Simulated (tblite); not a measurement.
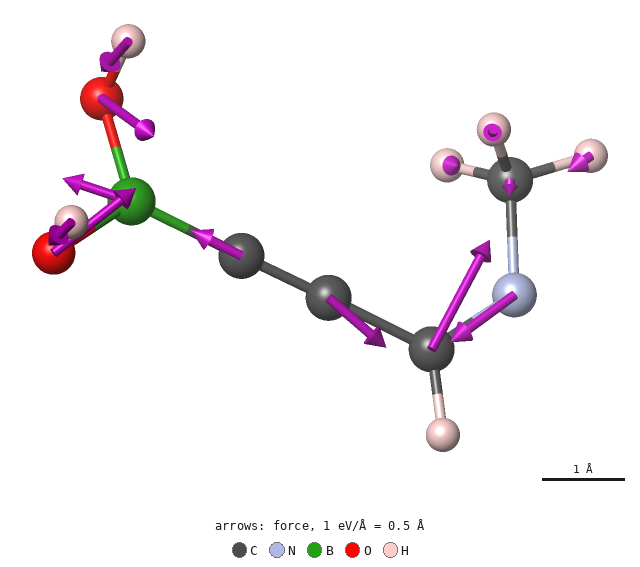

Starting geometry of C₄H₆BNO₂ with the computed forces as purple arrows. The picture is a ball-and-stick view, seen at a tilt.

Level of theory: GFN2-xTB geometry optimisation, gas phase (tblite). 

**What follows when this structure is relaxed?**

It isn't relaxed: the largest force vector, on a C atom, is 3.20 eV/Å. The final displacements follow the starting forces only in part (cosine between the two patterns 0.35). The atom that moves furthest after the best rigid fit is an H atom (0.82 Å). By element the largest moves are H 0.82 Å, O 0.47 Å, B 0.33 Å, C 0.21 Å, N 0.15 Å. Some distances before and after: B–O 1.469 → 1.356 Å, C–N 1.313 → 1.265 Å, H–O 0.991 → 0.957 Å, C–C 1.438 → 1.419 Å. Among the angles between lasting bonds that change: B–O–H 104.0° → 117.2°, O–B–O 119.4° → 124.7°, N–C–C 122.0° → 126.1°. Among other motions, groups turn about B–O by about 90°, B–O by about 90°. After 73 geometry steps the energy has fallen by 34.6 kcal/mol. The run took 0.3 s on 1 thread of Arm Neoverse V2, with other jobs on the host.
